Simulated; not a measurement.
The Po¹⁷⁺ ion in the configuration [Kr] 4d10 4f14 5s2 5p5 (5p1/2: 2, 5p3/2: 3). The calculation used the in-house radial solver at this level: Dirac Kohn-Sham, LB94 model potential, spin-unpolarised, spherical densities, finite nucleus.

```
Z 84
configuration [Kr] 4d10 4f14 5s2 5p5
relativity Dirac
functional lda,pw
spin unpolarised
j_filling energy
nucleus finite rms 5.5628 fm
c 137.035999084
```

Wanted: the number of electrons inside radius r (solid) and the radial density 4πr²ρ (dashed).

The count levels off at 67 electrons. Half of them lie within 0.279 bohr, 90 % within 0.692 bohr and 99 % within 1.16 bohr. The radial density has minima at 0.0205, 0.0852 and 0.243 bohr, where the count stands at 2.0, 11.0 and 30.3; these part the shells that the density resolves.

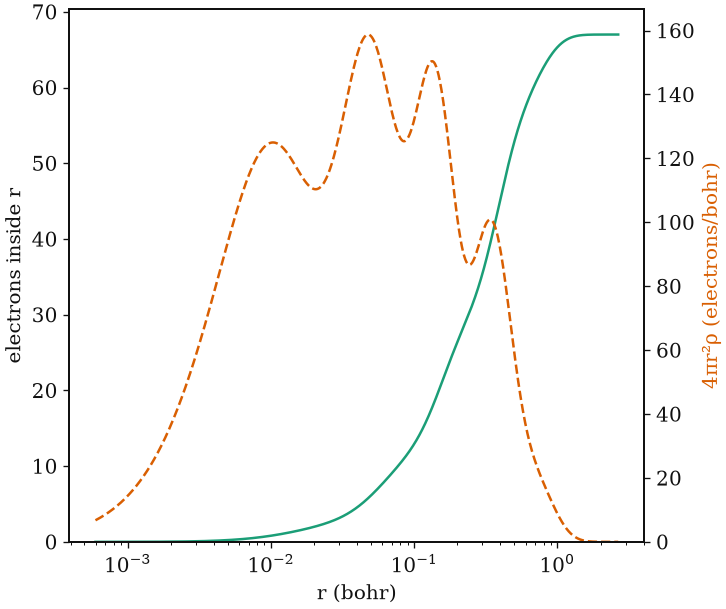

Timing: the run behind this took 0.11 s on one thread (processor not recorded).
